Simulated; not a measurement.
**H$_{4}$OSi···PH$_{3}$: density, localisation and related maps**

Input

```
crystal:
  periodic: [false, false, false]
  atoms:
    - { symbol: Si, position_ang: [0.0, 0.0, 0.0] }
    - { symbol: O, position_ang: [0.0, 0.0, 2.03] }
    - { symbol: H, position_ang: [-0.9095, -0.2814, 2.3671] }
    - { symbol: H, position_ang: [1.3768, 0.0, -0.4862] }
    - { symbol: H, position_ang: [-0.6877, 1.1914, -0.4862] }
    - { symbol: H, position_ang: [-0.6877, -1.1914, -0.4862] }
    - { symbol: P, position_ang: [1.2944, -1.9656, 0.782] }
    - { symbol: H, position_ang: [0.4981, -3.1353, 0.6631] }
    - { symbol: H, position_ang: [2.4646, -2.108, -0.0096] }
    - { symbol: H, position_ang: [0.6725, -1.0212, 1.8891] }
basis:
  gaussian: { orbitals: "6-31G*" }
hamiltonian:
  xc: lda
relax:
  f_tol: 0.15
  max_steps: 25
  restrain:
    - { distance: [0, 6], at: 3.38, k: 30.0 }
    - { distance: [9, 1], at: 2.21, k: 30.0 }
    - { distance: [0, 1], at: 1.68, k: 30.0 }
    - { distance: [9, 6], at: 1.42, k: 30.0 }
output:
  orbitals: {}
```

Command:

```sh
dft run input.yaml --threads 1 --pin off --max-ram 2048MiB --backend cpu --events-out ev --progress --plain --runs-dir out
```

The fields are those of the run's last geometry, not of the input's.

Not at a stationary point (largest force 0.8 eV/Å).

The calculation used RKS LDA/6-31G* in the program.

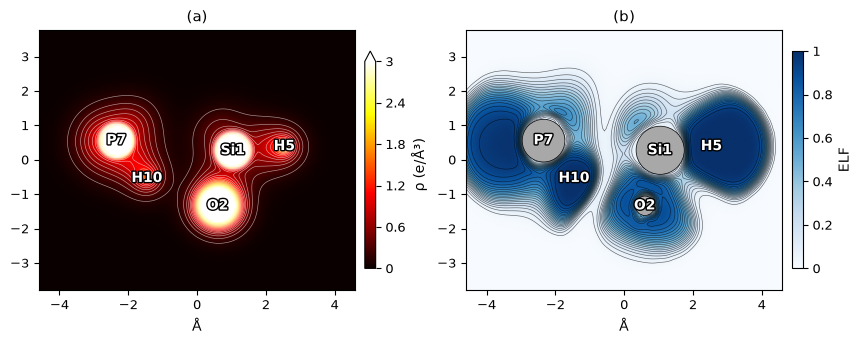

Figure 1. (a) electron density; (b) electron localisation function on the plane of atoms O2, Si1 and H5. Grey discs cover the atomic cores in the ELF map.

Read the bonding off the picture.

The plane passes through Si, O, H and P nuclei.
Si1···H10 (2.63 Å): the density falls to about 0.1 e/Å³ on the way; the ELF dips to about 0.05 between them.
Si–O (1.67 Å): ρ at the midpoint is about 1.1 e/Å³; the ELF peaks at about 0.85 between the atoms, as expected for a polar covalent bond.
P–H (1.43 Å): the density is about 1.1 e/Å³ at the midpoint; the ELF climbs to about 1 towards the hydrogen, as it does in any bond to H.
Si–H (1.51 Å): ρ is about 0.77 e/Å³ halfway; the ELF climbs to about 1 towards the hydrogen.
The ELF also peaks beside O2 and P7, away from the bonds: lone-pair regions.

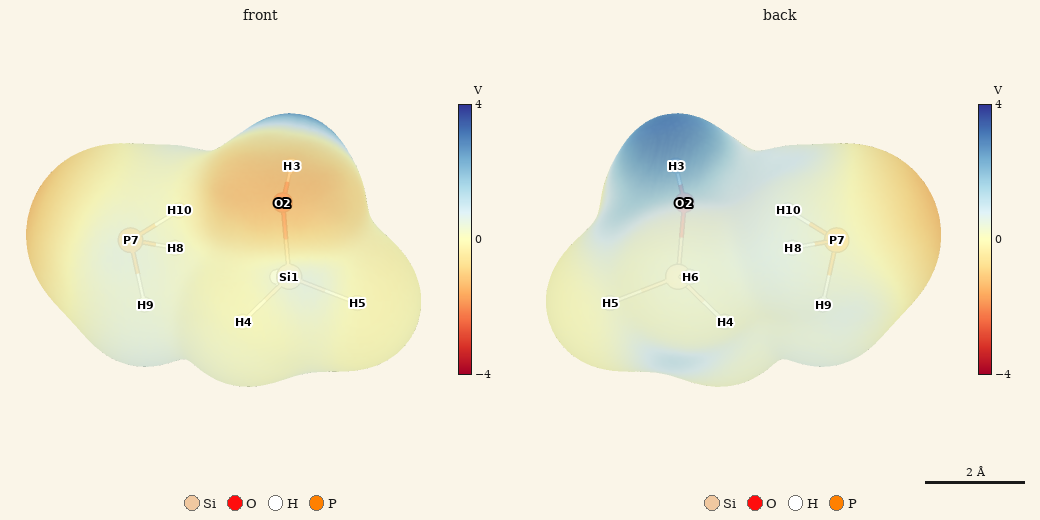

Figure 2. The electrostatic potential painted on the density surface at 0.002 e/bohr³, seen from the front and from behind; red is negative and blue positive.

Which sites attract a positive test charge, and which a negative one?

A positive charge is drawn to the negative regions and a negative charge to the positive ones. The most negative region (about −1.3 V) lies over O2, the most positive (about +2.9 V) over H3. O2 is a likely acceptor of a hydrogen bond.

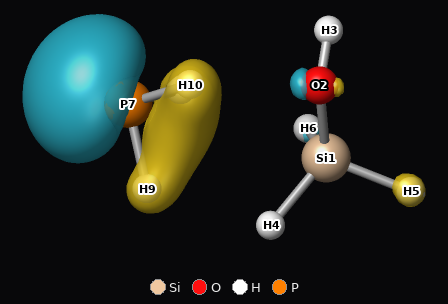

Figure 3. The HOMO at ±0.15 Å⁻³ᐟ² (yellow and cyan are the two phases), seen at a tilt.

Where does this orbital lie, and at what energy?

Its weight (Hirshfeld) is mainly on P7 (about 75 %); largely a lone pair of P7. Its energy is −6.34 eV.

The LDA/6-31G* relaxation behind this (10 atoms in its input) needed 15 s on one thread of Arm Neoverse V1, with a peak memory of 0.13 GiB. The host was shared with other jobs. The program was a development build.
